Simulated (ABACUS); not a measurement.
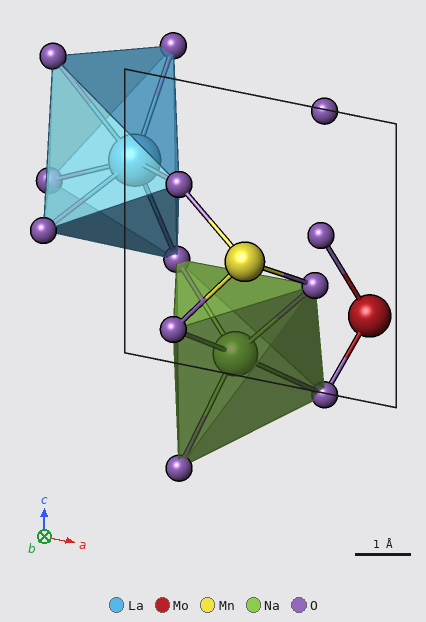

Fig. 1: The structure as given in the input (polyhedral view of the cell of the calculation, along the b axis; polyhedra are completed across the faces of the cell).

NaLaMnMoO6: band-structure run (part 1 of 4)

NaLaMnMoO6 (P1, 10 atoms in the cell), computed with Kohn-Sham DFT of a periodic cell, PBE, PseudoDojo NC SR 0.4.1 PBE standard, spin-polarised (ABACUS 3.10.1).

The structure was built on a prototype by a generator; it need not be a known phase.

What the program printed
```
ABACUS v3.10.1

               Atomic-orbital Based Ab-initio Computation at UStc

 ------------------------------------------------------------------------------------

 READING GENERAL INFORMATION
                           global_out_dir = OUT.NaLaMnMoO6/
                           global_in_card = INPUT
                               pseudo_dir = ./
                              orbital_dir = ./
                                    DSIZE = 4
                                    GSIZE = 1

 READING UNITCELL INFORMATION
                                    ntype = 5
                  lattice constant (Bohr) = 1.88973
              lattice constant (Angstrom) = 1

 READING ATOM TYPE 1
                               atom label = La
                      L=0, number of zeta = 2
                      L=1, number of zeta = 1
                      L=2, number of zeta = 1
             number of atom for this type = 1
               magnetization of element 1 = 0

 READING ATOM TYPE 2
                               atom label = Mo
                      L=0, number of zeta = 2
                      L=1, number of zeta = 1
                      L=2, number of zeta = 1
             number of atom for this type = 1
               magnetization of element 2 = 1

 READING ATOM TYPE 3
                               atom label = Mn
                      L=0, number of zeta = 2
                      L=1, number of zeta = 1
                      L=2, number of zeta = 1
             number of atom for this type = 1
               magnetization of element 3 = 4

 READING ATOM TYPE 4
                               atom label = Na
                      L=0, number of zeta = 2
                      L=1, number of zeta = 1
             number of atom for this type = 1
               magnetization of element 4 = 0

 READING ATOM TYPE 5
                               atom label = O
                      L=0, number of zeta = 1
                      L=1, number of zeta = 1
             number of atom for this type = 6
               magnetization of element 5 = 0

                        TOTAL ATOM NUMBER = 10
DIRECT COORDINATES
    atom                   x                   y                   z     mag                  vx                  vy                  vz
taud_La1            0.0369000000        0.6632500000        0.6859800000  0.0000        0.0000000000        0.0000000000        0.0000000000
taud_Mo1            0.9025100000        0.9638700000        0.3044200000  1.0000        0.0000000000        0.0000000000        0.0000000000
taud_Mn1            0.4427100000        0.0426800000        0.4063800000  4.0000        0.0000000000        0.0000000000        0.0000000000
taud_Na1            0.4077600000        0.3808600000        0.0751900000  0.0000        0.0000000000        0.0000000000        0.0000000000
taud_O1            0.7362700000        0.6956900000        0.9941700000  0.0000        0.0000000000        0.0000000000        0.0000000000
taud_O2            0.7228800000        0.9184600000        0.5529900000  0.0000        0.0000000000        0.0000000000        0.0000000000
taud_O3            0.7011200000        0.2736800000        0.3729200000  0.0000        0.0000000000        0.0000000000        0.0000000000
taud_O4            0.1922400000        0.7532500000        0.3666000000  0.0000        0.0000000000        0.0000000000        0.0000000000
taud_O5            0.1792600000        0.0336500000        0.1167200000  0.0000        0.0000000000        0.0000000000        0.0000000000
taud_O6            0.2003400000        0.2746200000        0.6319700000  0.0000        0.0000000000        0.0000000000        0.0000000000

                          Volume (Bohr^3) = 1005.18
                             Volume (A^3) = 148.952

 Lattice vectors: (Cartesian coordinate: in unit of a_0)
             +5.10936                  +0                  +0
            -0.246884            +5.68894                  +0
            -0.914708            -2.81984            +5.12448
 Reciprocal vectors: (Cartesian coordinate: in unit of 2 pi/a_0)
            +0.195719         +0.00849368          +0.0396093
                   -0            +0.17578          +0.0967262
                   +0                  -0           +0.195142
 The esolver type has been set to : ksdft_lcao

                PAO radial cut off (Bohr) = 7

 Read in pseudopotential file is La.upf
                     pseudopotential type = NC
          exchange-correlation functional = PBE
                 nonlocal core correction = 1
                        valence electrons = 11
                                     lmax = 3
                           number of zeta = 4
                     number of projectors = 8
                           L of projector = 0
                           L of projector = 0
                           L of projector = 1
                           L of projector = 1
                           L of projector = 2
                           L of projector = 2
                           L of projector = 3
                           L of projector = 3
                PAO radial cut off (Bohr) = 7

 Read in pseudopotential file is Mo.upf
                     pseudopotential type = NC
          exchange-correlation functional = PBE
                 nonlocal core correction = 1
                        valence electrons = 14
                                     lmax = 2
                           number of zeta = 4
                     number of projectors = 6
                           L of projector = 0
                           L of projector = 0
                           L of projector = 1
                           L of projector = 1
                           L of projector = 2
                           L of projector = 2
                PAO radial cut off (Bohr) = 7

 Read in pseudopotential file is Mn.upf
                     pseudopotential type = NC
          exchange-correlation functional = PBE
                 nonlocal core correction = 1
                        valence electrons = 15
                                     lmax = 2
                           number of zeta = 4
                     number of projectors = 6
                           L of projector = 0
                           L of projector = 0
                           L of projector = 1
                           L of projector = 1
                           L of projector = 2
                           L of projector = 2
                PAO radial cut off (Bohr) = 7

 Read in pseudopotential file is Na.upf
                     pseudopotential type = NC
          exchange-correlation functional = PBE
                 nonlocal core correction = 0
                        valence electrons = 9
                                     lmax = 1
                           number of zeta = 3
                     number of projectors = 4
                           L of projector = 0
                           L of projector = 0
                           L of projector = 1
                           L of projector = 1
                PAO radial cut off (Bohr) = 7

 Read in pseudopotential file is O.upf
                     pseudopotential type = NC
          exchange-correlation functional = PBE
                 nonlocal core correction = 1
                        valence electrons = 6
                                     lmax = 2
                           number of zeta = 2
                     number of projectors = 5
                           L of projector = 0
                           L of projector = 0
                           L of projector = 1
                           L of projector = 1
                           L of projector = 2
     initial pseudo atomic orbital number = 59
 The readin total magnetization is 5

 SETUP THE ELECTRONS NUMBER
            electron number of element La = 11
      total electron number of element La = 11
            electron number of element Mo = 14
      total electron number of element Mo = 14
            electron number of element Mn = 15
      total electron number of element Mn = 15
            electron number of element Na = 9
      total electron number of element Na = 9
             electron number of element O = 6
       total electron number of element O = 36
            AUTOSET number of electrons:  = 85
                           occupied bands = 43
                                   NLOCAL = 59
                                   NBANDS = 59
                                   NBANDS = 59
                                   NLOCAL = 59

%%%%%%%%%%%%%%%%%%%%%%%%%%%%%%%%%%%%%%%%%%%%%%%%%%%%%%%%%%%%%%%%%%%%%%%%%%%%%%%%%%%%%%%%%%%%%%%%%%%%%%%%%%
 Warning: the number of valence electrons in pseudopotential > 3 for La: [Xe] 5d1 6s2
 Warning: the number of valence electrons in pseudopotential > 6 for Mo: [Kr] 4d5 5s1
 Warning: the number of valence electrons in pseudopotential > 7 for Mn: [Ar] 3d5 4s2
 Warning: the number of valence electrons in pseudopotential > 1 for Na: [Ne] 3s1
 Pseudopotentials with additional electrons can yield (more) accurate outcomes, but may be less efficient.
 If you're confident that your chosen pseudopotential is appropriate, you can safely ignore this warning.
%%%%%%%%%%%%%%%%%%%%%%%%%%%%%%%%%%%%%%%%%%%%%%%%%%%%%%%%%%%%%%%%%%%%%%%%%%%%%%%%%%%%%%%%%%%%%%%%%%%%%%%%%%

 SETUP THE PLANE WAVE BASIS
 energy cutoff for charge/potential (unit:Ry) = 444
            fft grid for charge/potential = [ 72, 75, 75 ]
                        fft grid division = [ 4, 5, 5 ]
        big fft grid for charge/potential = [ 18, 15, 15 ]
                                     nbxx = 1080
                                     nrxx = 108000

 SETUP PLANE WAVES FOR CHARGE/POTENTIAL
                    number of plane waves = 158849
                         number of sticks = 3675

 PARALLEL PW FOR CHARGE/POTENTIAL
     PROC   COLUMNS(POT)             PW
        1            919          39713
        2            918          39712
        3            920          39712
        4            918          39712
 --------------- sum -------------------
        4           3675         158849
                            number of |g| = 34247
                                  max |g| = 40.1611
                                  min |g| = 0.0402545

----------- Double Check Mixing Parameters Begin ------------
mixing_type: broyden
mixing_beta: 0.4
mixing_gg0: 1
mixing_gg0_min: 0.1
mixing_beta_mag: 1.6
mixing_gg0_mag: 0
mixing_ndim: 8
----------- Double Check Mixing Parameters End ------------

 LATTICE VECTORS: (CARTESIAN COORDINATE: IN UNIT OF A0)
             +5.10936                  +0                  +0
            -0.246884            +5.68894                  +0
            -0.914708            -2.81984            +5.12448
                       right hand lattice = 1
                                   NORM_A = 5.10936
                                   NORM_B = 5.69429
                                   NORM_C = 5.92018
                           ALPHA (DEGREE) = 117.98
                           BETA  (DEGREE) = 98.8882
                           GAMMA (DEGREE) = 92.4849

 The lattice vectors have been changed (STRU_SIMPLE.cif)

(for optimal symmetric configuration:)
                             BRAVAIS TYPE = 14
                     BRAVAIS LATTICE NAME = 14. Triclinic cell
                                    ibrav = 14
                                    IBRAV = 14
                                  BRAVAIS = TRICLINIC CELL
                       LATTICE CONSTANT A = 15.8056
                                B/A RATIO = 0.360271
                                C/A RATIO = 0.676245
                               COS(ALPHA) = 0.00769996
                                COS(BETA) = 0.390924
                               COS(GAMMA) = 0.910288
Original cell was already a primitive cell.
                        ROTATION MATRICES = 2
              PURE POINT GROUP OPERATIONS = 1
                   SPACE GROUP OPERATIONS = 1
                              POINT GROUP = C_1
               POINT GROUP IN SPACE GROUP = C_1

 SETUP K-POINTS
                                    nspin = 2
                   Input type of k points = Monkhorst-Pack(Gamma)
                                   nkstot = 64
                       right hand lattice = 1
(for reciprocal lattice: )
                             BRAVAIS TYPE = 14
                     BRAVAIS LATTICE NAME = 14. Triclinic cell
                                    ibrav = 14
                       right hand lattice = 1
(for k-lattice: )
                             BRAVAIS TYPE = 14
                     BRAVAIS LATTICE NAME = 14. Triclinic cell
                                    ibrav = 14
                       right hand lattice = 1
                        ROTATION MATRICES = 2
                               nkstot_ibz = 36
K-POINTS REDUCTION ACCORDING TO SYMMETRY
     IBZ    DIRECT_X    DIRECT_Y    DIRECT_Z  WEIGHT  ibz2bz
       1  0.00000000  0.00000000  0.00000000  0.0156       0
       2  0.25000000  0.00000000  0.00000000  0.0312       1
       3  0.50000000  0.00000000  0.00000000  0.0156       2
       4  0.00000000  0.25000000  0.00000000  0.0312       4
       5  0.25000000  0.25000000  0.00000000  0.0312       5
       6  0.50000000  0.25000000  0.00000000  0.0312       6
       7 -0.25000000  0.25000000  0.00000000  0.0312       7
       8  0.00000000  0.50000000  0.00000000  0.0156       8
       9  0.25000000  0.50000000  0.00000000  0.0312       9
      10  0.50000000  0.50000000  0.00000000  0.0156      10
      11  0.00000000  0.00000000  0.25000000  0.0312      16
      12  0.25000000  0.00000000  0.25000000  0.0312      17
      13  0.50000000  0.00000000  0.25000000  0.0312      18
      14 -0.25000000  0.00000000  0.25000000  0.0312      19
      15  0.00000000  0.25000000  0.25000000  0.0312      20
      16  0.25000000  0.25000000  0.25000000  0.0312      21
      17  0.50000000  0.25000000  0.25000000  0.0312      22
      18 -0.25000000  0.25000000  0.25000000  0.0312      23
      19  0.00000000  0.50000000  0.25000000  0.0312      24
      20  0.25000000  0.50000000  0.25000000  0.0312      25
      21  0.50000000  0.50000000  0.25000000  0.0312      26
      22  0.25000000  0.50000000 -0.25000000  0.0312      27
      23  0.00000000 -0.25000000  0.25000000  0.0312      28
      24  0.25000000 -0.25000000  0.25000000  0.0312      29
      25  0.50000000  0.25000000 -0.25000000  0.0312      30
      26  0.25000000  0.25000000 -0.25000000  0.0312      31
      27  0.00000000  0.00000000  0.50000000  0.0156      32
      28  0.25000000  0.00000000  0.50000000  0.0312      33
      29  0.50000000  0.00000000  0.50000000  0.0156      34
      30  0.00000000  0.25000000  0.50000000  0.0312      36
[... 6 further k points ...]

                               nkstot now = 36
[... K-POINTS DIRECT COORDINATES: 36 rows ...]

           k-point number in this process = 36
       minimum distributed K point number = 36
[... stars of the k points ...]
                             nks(nspin=2) = 72
                          nkstot(nspin=2) = 72

[... K-POINTS CARTESIAN COORDINATES: 72 rows ...]

[... K-POINTS DIRECT COORDINATES: 72 rows ...]

 SETUP PLANE WAVES FOR WAVE FUNCTIONS
     energy cutoff for wavefunc (unit:Ry) = 111
              fft grid for wave functions = [ 72, 75, 75 ]
                    number of plane waves = 24117
                         number of sticks = 1051

 PARALLEL PW FOR WAVE FUNCTIONS
     PROC   COLUMNS(POT)             PW
        1            263           6030
        2            262           6029
        3            263           6029
        4            263           6029
 --------------- sum -------------------
        4           1051          24117

 SET NONLOCAL PSEUDOPOTENTIAL PROJECTORS
 SET NONLOCAL PSEUDOPOTENTIAL PROJECTORS
 SET NONLOCAL PSEUDOPOTENTIAL PROJECTORS
 SET NONLOCAL PSEUDOPOTENTIAL PROJECTORS
 SET NONLOCAL PSEUDOPOTENTIAL PROJECTORS
 max number of nonlocal projetors among all species is 8

 -------------------------------------------
 SELF-CONSISTENT
 -------------------------------------------

 SETUP SEARCHING RADIUS FOR PROGRAM TO SEARCH ADJACENT ATOMS
                  longest orb rcut (Bohr) = 9
   longest nonlocal projector rcut (Bohr) = 2.14
                     search radius (Bohr) = 22.3
              searching radius is (Bohr)) = 22.3
         searching radius unit is (Bohr)) = 1.89
                         PeriodicBoundary = 1
                        Radius(unit:lat0) = 11.8
                                   glayer = [ 4, 4, 4 ]
                             glayer_minus = [ 3, 3, 3 ]

Find the coordinate range of the input atom(unit:lat0).
                                  min_tau = [ -19.4, -26.4, -15 ]
                                  max_tau = [ 22.9, 30.2, 20.5 ]
                                BoxNumber = [ 7, 7, 7 ]

 SETUP EXTENDED REAL SPACE GRID FOR GRID INTEGRATION
                          real space grid = [ 72, 75, 75 ]
                 big cell numbers in grid = [ 18, 15, 15 ]
             meshcell numbers in big cell = [ 4, 5, 5 ]
                        extended fft grid = [ 18, 15, 14 ]
                dimension of extened grid = [ 55, 46, 44 ]
                            UnitCellTotal = 48
              Atom number in sub-FFT-grid = 10
    Local orbitals number in sub-FFT-grid = 59
                                ParaV.nnr = 13852
                                 init_chg = atomic

 LCAO ALGORITHM --------------- ION=   1  ELEC=   1--------------------------------
          total magnetism (Bohr mag/cell) = 4.81619
       absolute magnetism (Bohr mag/cell) = 4.82915
                        nelec for spin up = 44.9081
                      nelec for spin down = 40.0919

 Density error is 0.169337823416
----------------------------------------------------------
     Energy           Rydberg                 eV
----------------------------------------------------------
 E_KohnSham     -716.9490098745      -9754.5917097514
 E_Harris       -714.4604684537      -9720.7333667196
 E_Fermi        0.6178556478         8.4063573518
----------------------------------------------------------

 LCAO ALGORITHM --------------- ION=   1  ELEC=   2--------------------------------
          total magnetism (Bohr mag/cell) = 2.98281
       absolute magnetism (Bohr mag/cell) = 3.84924
                        nelec for spin up = 43.9914
                      nelec for spin down = 41.0086

 Density error is 0.0739309719316
----------------------------------------------------------
     Energy           Rydberg                 eV
----------------------------------------------------------
 E_KohnSham     -718.0413533958      -9769.4538058150
 E_Harris       -711.4594487697      -9679.9023992075
 E_Fermi        0.5983760120         8.1413233092
----------------------------------------------------------

 LCAO ALGORITHM --------------- ION=   1  ELEC=   3--------------------------------
          total magnetism (Bohr mag/cell) = 2.99997
       absolute magnetism (Bohr mag/cell) = 3.48308
                        nelec for spin up = 44
                      nelec for spin down = 41

 Density error is 0.0371424823563
```

The PBE band structure behind this (10 atoms in its input) needed 85 s on 4 MPI ranks of Intel Xeon Platinum 8375C (Ice Lake). The host was shared with other jobs, which can slow a run.
